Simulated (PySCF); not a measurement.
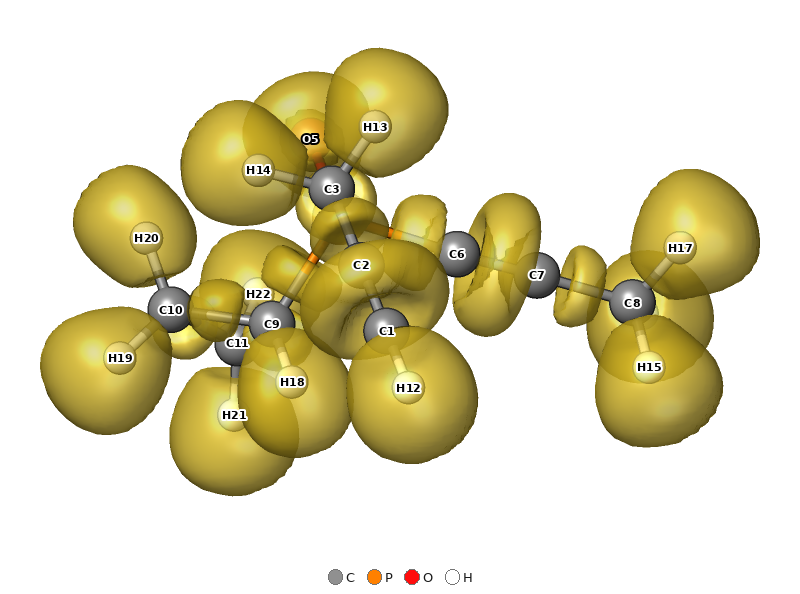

*C$_{9}$H$_{11}$OP. Isosurface of the electron localisation function at 0.75 (yellow), seen from one side. Only the valence region is drawn (cores and ρ < 0.01 e/Å³ removed).*

Geometry: GFN2-xTB.

Computed with PBE0/pcSseg-1, SCF density, gas phase, non-relativistic in PySCF 2.14.0.

```xyz
22

C    -0.7926    2.9409    0.9186
C    -0.8769    2.3086   -0.0942
C    -0.9593    1.5095   -1.2872
P    -0.2844   -0.1900   -1.0307
O    -0.3451   -1.0166   -2.2408
C     1.3464    0.0784   -0.3989
C     2.4902    0.1726   -0.0334
C     3.8481    0.3148    0.4322
C    -1.1991   -0.8521    0.3918
C    -2.4413   -1.6206    0.0482
C    -1.2232   -2.3474    0.5045
H    -0.7260    3.5113    1.7960
H    -0.3914    1.9630   -2.1062
H    -1.9994    1.3865   -1.6100
H     3.8583    0.7874    1.4139
H     4.3172   -0.6661    0.5031
H     4.4160    0.9292   -0.2656
H    -1.1773   -0.2513    1.2905
H    -3.2898   -1.5476    0.7125
H    -2.6993   -1.6990   -0.9988
H    -1.2120   -2.7880    1.4902
H    -0.6694   -2.9043   -0.2382
```

**Identify the bonds, lone pairs and shells in this picture.**

At this value the surface marks out seven regions between bonded C–C atoms (shared pairs), three regions between bonded C–P atoms (shared pairs), eleven regions around hydrogen nuclei and one region on O in which the atom's valence shell and bonds are merged.

Values along some short contacts:
C–C (1.20 Å): the ELF peaks at about 0.85 between the atoms; a multiple bond. P–O (1.47 Å): the ELF peaks at about 0.80 between the atoms (a polar covalent bond).

Run time: the PBE0/pcSseg-1 NMR shielding run behind this (22 atoms in its input) needed 75 s (wall time) on one thread of Arm Neoverse V1, with a peak memory of 1.1 GiB. The host was shared with other jobs, which can slow a run.
